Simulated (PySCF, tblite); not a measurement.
# CH3NO2, a complex of two parts: infrared bands, interaction energy, NMR shifts, core binding energies and electronic excitations, part 2 of 3

tblite 0.8.0 and PySCF 2.14.0. Atoms count from 0, parts from 1. Earlier steps stand in the parts before.

### 5 Counterpoise and decomposition: PBE0-D3(BJ)/def2-TZVPD

The job: settings as JSON, then the geometry in Å.

```
{"job": {"kind": "inter", "xc": "PBE0", "basis": "def2-TZVPD", "disp": "d3bj", "pairs": false}, "charge": 0, "multiplicity": 1, "parts": [{"atoms": "0-2", "charge": 0, "multiplicity": 1}, {"atoms": "3-6", "charge": 0, "multiplicity": 1}]}
O     -1.054659    -0.147284     0.031717
C      0.090465     0.037079    -0.000551
O      1.244448     0.150700    -0.040180
N     -0.276452     2.866342     0.313350
H      0.548263     3.315781     0.700833
H     -0.485340     3.329289    -0.566593
H     -1.051271     3.056765     0.942402
```

Level: PBE0-D3(BJ)/def2-TZVPD interaction energy, counterpoise and uncorrected, gas phase.

Standard output:

```text
part 1, own basis, geometry of the cluster
coarse grid: 3264 points
cycle   1  E = -188.3408697581  dE =  6.349e-01  |g| = 8.433e-01  |ddm| = 1.641e+00
cycle   2  E = -188.0984849371  dE =  2.424e-01  |g| = 1.478e+00  |ddm| = 1.075e+00
cycle   3  E = -188.4664219369  dE = -3.679e-01  |g| = 2.707e-02  |ddm| = 6.479e-01
cycle   4  E = -188.4665227067  dE = -1.008e-04  |g| = 1.112e-02  |ddm| = 2.899e-02
cycle   5  E = -188.4665466010  dE = -2.389e-05  |g| = 1.890e-03  |ddm| = 7.500e-03
cycle   6  E = -188.4665469868  dE = -3.859e-07  |g| = 9.119e-04  |ddm| = 1.309e-03
final grid: 33624 points
cycle   7  E = -188.4668613208  dE = -3.819e-06  |g| = 1.045e-02  |ddm| = 3.594e-02
cycle   8  E = -188.4668266879  dE =  3.463e-05  |g| = 1.776e-02  |ddm| = 1.108e-02
cycle   9  E = -188.4668783325  dE = -5.164e-05  |g| = 1.352e-03  |ddm| = 7.572e-03
cycle  10  E = -188.4668786339  dE = -3.014e-07  |g| = 4.059e-04  |ddm| = 7.522e-04
cycle  11  E = -188.4668786637  dE = -2.976e-08  |g| = 4.752e-05  |ddm| = 2.142e-04
cycle  12  E = -188.4668786641  dE = -4.358e-10  |g| = 2.348e-06  |ddm| = 2.983e-05
converged SCF energy = -188.4668786641

part 2, own basis, geometry of the cluster
coarse grid: 2928 points
cycle   1  E = -56.4894454508  dE = -9.689e-02  |g| = 3.705e-01  |ddm| = 1.101e+00
cycle   2  E = -56.4630115357  dE =  2.643e-02  |g| = 5.179e-01  |ddm| = 4.432e-01
cycle   3  E = -56.5200993181  dE = -5.709e-02  |g| = 1.574e-02  |ddm| = 2.487e-01
cycle   4  E = -56.5201477431  dE = -4.843e-05  |g| = 3.358e-03  |ddm| = 8.633e-03
cycle   5  E = -56.5201499207  dE = -2.178e-06  |g| = 3.232e-04  |ddm| = 2.235e-03
final grid: 27112 points
cycle   6  E = -56.5150129089  dE = -1.224e-05  |g| = 5.533e-03  |ddm| = 1.599e-02
cycle   7  E = -56.5150076321  dE =  5.277e-06  |g| = 7.562e-03  |ddm| = 5.954e-03
cycle   8  E = -56.5150190189  dE = -1.139e-05  |g| = 1.406e-04  |ddm| = 3.406e-03
cycle   9  E = -56.5150190233  dE = -4.458e-09  |g| = 3.357e-05  |ddm| = 1.051e-04
cycle  10  E = -56.5150190236  dE = -3.066e-10  |g| = 3.701e-06  |ddm| = 2.668e-05
converged SCF energy = -56.5150190236

part 1, own basis, relaxed alone
coarse grid: 3264 points
cycle   1  E = -188.3416234088  dE =  6.360e-01  |g| = 8.420e-01  |ddm| = 1.642e+00
cycle   2  E = -188.1015202937  dE =  2.401e-01  |g| = 1.473e+00  |ddm| = 1.074e+00
cycle   3  E = -188.4666646564  dE = -3.651e-01  |g| = 2.694e-02  |ddm| = 6.471e-01
cycle   4  E = -188.4667645733  dE = -9.992e-05  |g| = 1.107e-02  |ddm| = 2.906e-02
cycle   5  E = -188.4667882682  dE = -2.369e-05  |g| = 1.800e-03  |ddm| = 7.481e-03
cycle   6  E = -188.4667887374  dE = -4.692e-07  |g| = 2.121e-04  |ddm| = 1.166e-03
final grid: 33624 points
cycle   7  E = -188.4672280700  dE = -4.767e-06  |g| = 1.047e-02  |ddm| = 3.628e-02
cycle   8  E = -188.4671959455  dE =  3.212e-05  |g| = 1.740e-02  |ddm| = 1.078e-02
cycle   9  E = -188.4672453448  dE = -4.940e-05  |g| = 3.821e-04  |ddm| = 7.285e-03
cycle  10  E = -188.4672453730  dE = -2.818e-08  |g| = 6.254e-05  |ddm| = 2.785e-04
cycle  11  E = -188.4672453737  dE = -7.273e-10  |g| = 1.010e-05  |ddm| = 4.013e-05
converged SCF energy = -188.4672453737

part 2, own basis, relaxed alone
coarse grid: 2928 points
cycle   1  E = -56.4891828371  dE = -9.640e-02  |g| = 3.706e-01  |ddm| = 1.102e+00
cycle   2  E = -56.4627579015  dE =  2.642e-02  |g| = 5.179e-01  |ddm| = 4.444e-01
cycle   3  E = -56.5198552831  dE = -5.710e-02  |g| = 1.578e-02  |ddm| = 2.492e-01
cycle   4  E = -56.5199039430  dE = -4.866e-05  |g| = 3.352e-03  |ddm| = 8.669e-03
cycle   5  E = -56.5199061129  dE = -2.170e-06  |g| = 3.226e-04  |ddm| = 2.233e-03
final grid: 27112 points
cycle   6  E = -56.5150236957  dE = -1.180e-05  |g| = 5.564e-03  |ddm| = 1.616e-02
cycle   7  E = -56.5150183108  dE =  5.385e-06  |g| = 7.619e-03  |ddm| = 6.121e-03
cycle   8  E = -56.5150298737  dE = -1.156e-05  |g| = 1.272e-04  |ddm| = 3.426e-03
cycle   9  E = -56.5150298773  dE = -3.592e-09  |g| = 3.242e-05  |ddm| = 1.053e-04
cycle  10  E = -56.5150298776  dE = -2.734e-10  |g| = 3.588e-06  |ddm| = 2.316e-05
converged SCF energy = -56.5150298776

cluster
final grid: 60736 points
cycle   1  E = -244.9860559633  dE = -2.326e-03  |g| = 2.675e-02  |ddm| = 4.983e-01
cycle   2  E = -244.9859732306  dE =  8.273e-05  |g| = 3.724e-02  |ddm| = 4.867e-02
cycle   3  E = -244.9862151837  dE = -2.420e-04  |g| = 5.537e-03  |ddm| = 1.850e-02
cycle   4  E = -244.9862200719  dE = -4.888e-06  |g| = 1.015e-03  |ddm| = 2.805e-03
cycle   5  E = -244.9862201975  dE = -1.257e-07  |g| = 7.685e-04  |ddm| = 1.006e-03
cycle   6  E = -244.9862202999  dE = -1.024e-07  |g| = 2.817e-04  |ddm| = 5.357e-04
cycle   7  E = -244.9862203132  dE = -1.325e-08  |g| = 8.314e-05  |ddm| = 1.584e-04
cycle   8  E = -244.9862203145  dE = -1.302e-09  |g| = 7.762e-06  |ddm| = 4.329e-05
cycle   9  E = -244.9862203145  dE = -1.342e-11  |g| = 1.242e-06  |ddm| = 9.942e-06
converged SCF energy = -244.9862203145

part 1 in the basis of the cluster
final grid: 60736 points
cycle   1  E = -188.4668993396  dE = -2.072e-05  |g| = 2.728e-04  |ddm| = 8.230e-02
cycle   2  E = -188.4668993741  dE = -3.452e-08  |g| = 4.228e-05  |ddm| = 3.216e-03
cycle   3  E = -188.4668993738  dE =  3.531e-10  |g| = 6.752e-05  |ddm| = 1.551e-04
cycle   4  E = -188.4668993745  dE = -7.468e-10  |g| = 1.915e-06  |ddm| = 2.910e-05
converged SCF energy = -188.4668993745

part 2 in the basis of the cluster
final grid: 60736 points
cycle   1  E = -56.5152537231  dE = -2.366e-04  |g| = 1.695e-03  |ddm| = 4.541e-01
cycle   2  E = -56.5152556140  dE = -1.891e-06  |g| = 1.229e-03  |ddm| = 3.357e-02
cycle   3  E = -56.5152558765  dE = -2.625e-07  |g| = 5.743e-04  |ddm| = 2.274e-03
cycle   4  E = -56.5152559466  dE = -7.004e-08  |g| = 1.872e-05  |ddm| = 1.284e-03
cycle   5  E = -56.5152559467  dE = -9.409e-11  |g| = 4.039e-06  |ddm| = 2.243e-05
converged SCF energy = -56.5152559467

Interaction energy (kcal/mol)
  counterpoise       -3.289
  uncorrected        -3.452
  dispersion part    -0.738
  deformation         0.237
  binding            -3.052

Decomposition of the uncorrected value (kcal/mol)
  electrostatic      -5.662
  Pauli               4.511
  orbital            -1.563
  dispersion         -0.738

Charge of each part in the cluster: -0.010 0.010
```

Wall time 23 s (1 thread of Arm Neoverse N1, shared host); peak memory 0.57 GiB.

Contacts at this geometry (a selection, picked against the atoms' radii; other short pairs can be missing):

| atoms | distance (Å) | kind (by distance and angle) | angle (°) |
| --- | --- | --- | --- |
| C1···N3 | 2.87 | inside the van der Waals sum | – |

The decomposition goes in steps from the parts' own densities: electrostatics between them unchanged, then the rise on making their orbitals orthogonal (called Pauli here; it holds the exchange-correlation between the parts too, so it can be small or negative at long range), then orbital relaxation, then the dispersion term. Charges of the parts share the cluster's density out in proportion to the parts' own densities.

The SCF energies in the log hold no dispersion term; the tabulated energies do.

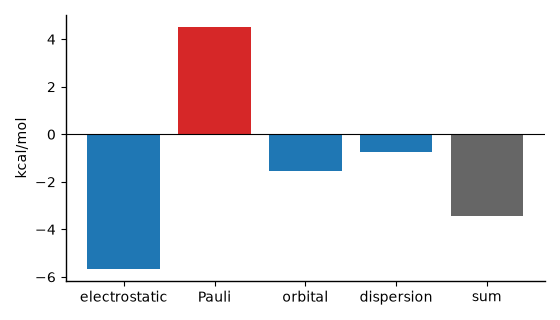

The terms of the uncorrected interaction energy.

The parts:

```csv
part,SMILES,deformation (kcal/mol),HOMO alone (eV),charge in the cluster (e)
1,O=C=O,0.23,-10.72,-0.010
2,N,0.01,-7.68,0.010
```

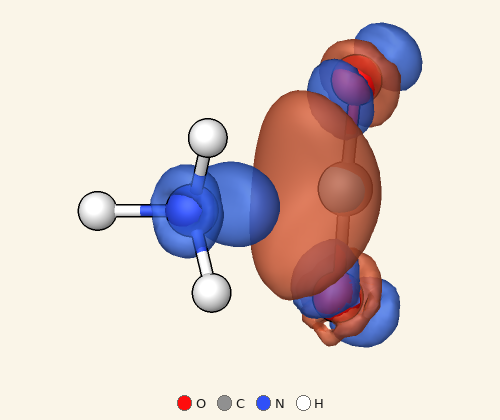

Density of the cluster less that of its parts, at ±0.006 e/Å³ (gain blue, loss red).

### 6 Nuclear shieldings: PBE0/pcSseg-1

The job: settings as JSON, then the geometry in Å.

```
{"job": {"kind": "nmr", "xc": "PBE0", "basis": "pcSseg-1"}, "charge": 0, "multiplicity": 1, "parts": [{"atoms": "0-2", "charge": 0, "multiplicity": 1}, {"atoms": "3-6", "charge": 0, "multiplicity": 1}]}
O     -1.054659    -0.147284     0.031717
C      0.090465     0.037079    -0.000551
O      1.244448     0.150700    -0.040180
N     -0.276452     2.866342     0.313350
H      0.548263     3.315781     0.700833
H     -0.485340     3.329289    -0.566593
H     -1.051271     3.056765     0.942402
```

Method: GIAO PBE0/pcSseg-1 NMR shielding, non-relativistic, gas phase.

Standard output:

```text
coarse grid: 6184 points
cycle   1  E = -244.6703753683  dE =  5.391e-01  |g| = 8.964e-01  |ddm| = 2.218e+00
cycle   2  E = -244.4429538795  dE =  2.274e-01  |g| = 1.470e+00  |ddm| = 1.035e+00
cycle   3  E = -244.8161454255  dE = -3.732e-01  |g| = 7.798e-02  |ddm| = 6.431e-01
cycle   4  E = -244.8170645215  dE = -9.191e-04  |g| = 4.062e-02  |ddm| = 6.328e-02
cycle   5  E = -244.8173716736  dE = -3.072e-04  |g| = 5.477e-03  |ddm| = 2.342e-02
cycle   6  E = -244.8173774979  dE = -5.824e-06  |g| = 1.061e-03  |ddm| = 3.956e-03
final grid: 60736 points
cycle   7  E = -244.8585856100  dE =  1.451e-06  |g| = 1.318e-02  |ddm| = 1.377e-02
cycle   8  E = -244.8585392340  dE =  4.638e-05  |g| = 2.111e-02  |ddm| = 1.472e-02
cycle   9  E = -244.8586147978  dE = -7.556e-05  |g| = 1.298e-03  |ddm| = 9.090e-03
cycle  10  E = -244.8586150919  dE = -2.941e-07  |g| = 4.212e-04  |ddm| = 8.110e-04
cycle  11  E = -244.8586151200  dE = -2.805e-08  |g| = 1.611e-04  |ddm| = 2.611e-04
cycle  12  E = -244.8586151246  dE = -4.631e-09  |g| = 3.541e-05  |ddm| = 9.339e-05
cycle  13  E = -244.8586151249  dE = -2.458e-10  |g| = 2.202e-06  |ddm| = 2.066e-05
converged SCF energy = -244.8586151249

GIAO shielding tensors (ppm)
atom      isotropic    diamagn.    paramagn.     s11        s22        s33       span
  0 O      199.960     399.365    -199.405     92.315    108.758    398.806    306.491
  1 C       51.766     260.892    -209.125    -67.175    -62.491    284.965    352.140
  2 O      199.836     399.325    -199.489     91.919    108.547    399.042    307.123
  3 N      258.757     311.830     -53.072    229.391    271.562    275.319     45.928
  4 H       31.292      29.061       2.231     25.770     26.514     41.592     15.822
  5 H       31.248      29.160       2.088     25.908     26.401     41.435     15.528
  6 H       31.286      29.255       2.032     25.801     26.552     41.506     15.706

== part 1 alone, relaxed ==
coarse grid: 3264 points
cycle   1  E = -188.2085209963  dE =  6.311e-01  |g| = 8.348e-01  |ddm| = 1.694e+00
cycle   2  E = -187.9838459541  dE =  2.247e-01  |g| = 1.431e+00  |ddm| = 9.270e-01
cycle   3  E = -188.3330345963  dE = -3.492e-01  |g| = 2.477e-02  |ddm| = 5.910e-01
cycle   4  E = -188.3331235258  dE = -8.893e-05  |g| = 9.547e-03  |ddm| = 2.004e-02
cycle   5  E = -188.3331414564  dE = -1.793e-05  |g| = 1.719e-03  |ddm| = 6.241e-03
cycle   6  E = -188.3331418946  dE = -4.382e-07  |g| = 1.939e-04  |ddm| = 7.270e-04
final grid: 33624 points
cycle   7  E = -188.3727925819  dE =  7.273e-06  |g| = 1.149e-02  |ddm| = 1.074e-02
cycle   8  E = -188.3727551209  dE =  3.746e-05  |g| = 1.886e-02  |ddm| = 1.190e-02
cycle   9  E = -188.3728140051  dE = -5.888e-05  |g| = 4.194e-04  |ddm| = 7.567e-03
cycle  10  E = -188.3728140408  dE = -3.568e-08  |g| = 2.231e-05  |ddm| = 2.616e-04
cycle  11  E = -188.3728140408  dE = -7.336e-11  |g| = 1.265e-05  |ddm| = 1.715e-05
converged SCF energy = -188.3728140408

GIAO shielding tensors (ppm)
atom      isotropic    diamagn.    paramagn.     s11        s22        s33       span
  0 O      209.540     397.797    -188.257    107.092    107.093    414.434    307.342
  1 C       52.531     260.547    -208.017    -64.035    -64.034    285.661    349.695
  2 O      209.542     397.797    -188.255    107.094    107.096    414.435    307.341

== part 2 alone, relaxed ==
coarse grid: 2928 points
cycle   1  E = -56.4477908683  dE = -8.800e-02  |g| = 3.693e-01  |ddm| = 1.416e+00
cycle   2  E = -56.4340464852  dE =  1.374e-02  |g| = 4.561e-01  |ddm| = 4.923e-01
cycle   3  E = -56.4772193209  dE = -4.317e-02  |g| = 1.823e-02  |ddm| = 2.710e-01
cycle   4  E = -56.4772795992  dE = -6.028e-05  |g| = 2.262e-03  |ddm| = 1.105e-02
cycle   5  E = -56.4772805197  dE = -9.204e-07  |g| = 1.492e-04  |ddm| = 1.346e-03
final grid: 27112 points
cycle   6  E = -56.4793232875  dE = -3.998e-06  |g| = 5.713e-03  |ddm| = 7.471e-03
cycle   7  E = -56.4793191964  dE =  4.091e-06  |g| = 7.340e-03  |ddm| = 7.238e-03
cycle   8  E = -56.4793299095  dE = -1.071e-05  |g| = 5.608e-05  |ddm| = 4.018e-03
cycle   9  E = -56.4793299103  dE = -7.747e-10  |g| = 1.401e-05  |ddm| = 4.457e-05
converged SCF energy = -56.4793299103

GIAO shielding tensors (ppm)
atom      isotropic    diamagn.    paramagn.     s11        s22        s33       span
  0 N      266.588     312.339     -45.750    227.507    286.128    286.130     58.624
  1 H       31.637      30.684       0.953     25.877     26.685     42.348     16.471
  2 H       31.637      30.683       0.953     25.877     26.685     42.349     16.471
  3 H       31.637      30.680       0.957     25.877     26.685     42.349     16.471
```

Run time: 10 s. Hardware: 1 thread of Arm Neoverse N1, shared host; peak memory 0.39 GiB.

No reference compound was run at this level, so shieldings alone are listed.

| atoms | environment | σ (ppm) |
| --- | --- | --- |
| C1 | carbon bonded to 2 O | 51.8 |
| H5 | hydrogen on a nitrogen | 31.25 |
| H6 | hydrogen on a nitrogen | 31.29 |
| H4 | hydrogen on a nitrogen | 31.29 |
| O2 | oxygen bonded to C | 199.8 |
| O0 | oxygen bonded to C | 200.0 |
| N3 | nitrogen bonded to 3 H | 258.8 |

Charges from the same density, by scheme (e):

```csv
atoms,Mulliken,IAO,Hirshfeld,ESP fit
O0,-0.35,-0.36,-0.18,-0.40
C1,0.67,0.70,0.31,0.75
O2,-0.34,-0.36,-0.18,-0.40
N3,-0.50,-0.73,-0.29,-0.76
```

ESP fit charges:

| atom | value (e) |
| --- | --- |
| O0 | -0.40 |
| C1 | 0.75 |
| O2 | -0.40 |
| N3 | -0.76 |
| H4 | 0.27 |
| H5 | 0.27 |
| H6 | 0.27 |

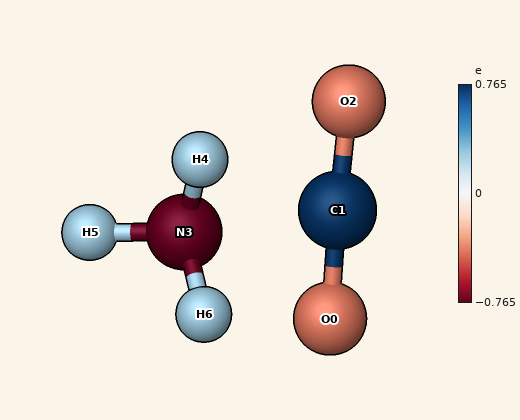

ESP fit charges, as colours on the atoms.

Mayer bond orders: O0–C1 2.06, C1–O2 2.06.

What binding changes (parts relaxed alone, same level, their own basis):

| atom | σ alone (ppm) | σ in the cluster | shift on binding (ppm) |
| --- | --- | --- | --- |
| O2 | 209.54 | 199.84 | +9.71 |
| O0 | 209.54 | 199.96 | +9.58 |
| N3 | 266.59 | 258.76 | +7.83 |
| C1 | 52.53 | 51.77 | +0.76 |
| H5 | 31.64 | 31.25 | +0.39 |
| H6 | 31.64 | 31.29 | +0.35 |
| H4 | 31.64 | 31.29 | +0.34 |

(Continued in part 3 of 3.)
